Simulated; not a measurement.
# Run report: ZnSe, single-point calculation

ZnSe (4 atoms in the cell), set up with DFT, r2SCAN, plane waves, PAW.

The structure was built on a prototype by a generator. The geometry comes from this level: r2SCAN. It belongs to a series of runs on one base structure; here: magnetization.initial_magnetization = 6.0.

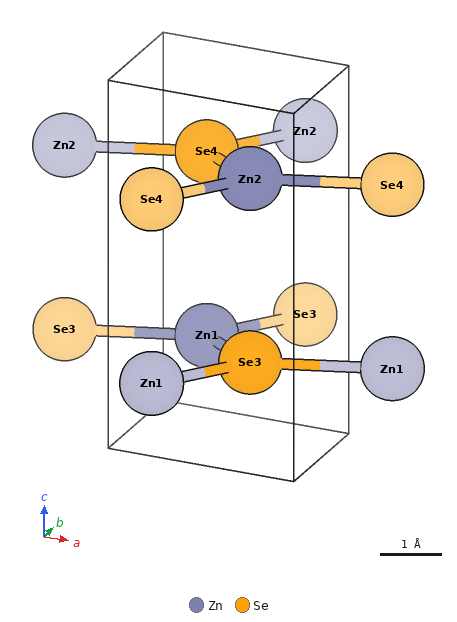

*The structure (ball-and-stick view of the cell of the calculation, seen slightly off an axis; neighbours outside the cell are drawn fainter; atoms are numbered from 1 in the order of the input). An atom can appear more than once, as a periodic image.*

Input
```yaml
crystal:
  lattice:
    - [4.1513888435, 0.0, 0.0]
    - [-2.0756944217, 3.5952081994, 0.0]
    - [0.0, 0.0, 6.1747441882]
  atoms:
    - { symbol: Zn, position: [0.3333333333, 0.6666666667, 0.25] }
    - { symbol: Zn, position: [0.6666666667, 0.3333333333, 0.75] }
    - { symbol: Se, position: [0.6666666667, 0.3333333333, 0.25] }
    - { symbol: Se, position: [0.3333333333, 0.6666666667, 0.75] }
kpoints:
  mp_grid: { grid: [6, 6, 4] }
hamiltonian:
  xc: r2scan
scf:
  occupations: { method: fixed }
  n_extra_bands: 5
  max_iter: 79
output:
  forces: true
  stress: true
  eigenvalues: true
magnetization:
  spin_polarized: true
  initial_magnetization: 6.0
```

Run as:
```bash
dft run input.yaml --threads 4 --pin off --max-ram 3686MiB --backend cpu --events-out ev --progress --plain --runs-dir out
```

Log
```
Error: inconsistent input (scf.occupations.method, magnetization): a σ = 0 step fill (method: fixed, or a smearing width below the step floor) with no hard lock on the total moment puts the same N_el/2 bands in each spin channel, which gives a total moment of zero, but the starting moments sum to +6.0000 μB; make the starting moments (crystal.atoms[].spin / magnetization.per_species / magnetization.initial_magnetization) sum to zero, or set magnetization.spin_locking.lock_magnetization: hard with an even integer magnetization.initial_magnetization, or use a smearing method with a finite width, such as fermi_dirac
```

Outcome

```tsv
quantity	value
outcome	refused by the program
space group (tolerance 0.01 Å)	P6₃/mmc (194)
hardware	4 threads of Arm Neoverse V1, 112 GiB of memory available, shared host
```

What went wrong

Settings chosen away from the usual ones: magnetization.initial_magnetization = 6.0. The program refused the input: “inconsistent input (scf.occupations.method, magnetization): a σ = 0 step fill (method: fixed, or a smearing width below the step floor) with no hard lock on the total moment puts the same N_el/2 bands in each spin channel, which gives a total moment of zero, but the starting moments sum to +6.0000 μB …”

Timing: the run behind this (4 atoms in its input) lasted 0.12 s of wall time on 4 threads of Arm Neoverse V1. The machine was shared with other jobs. The program was a development build.
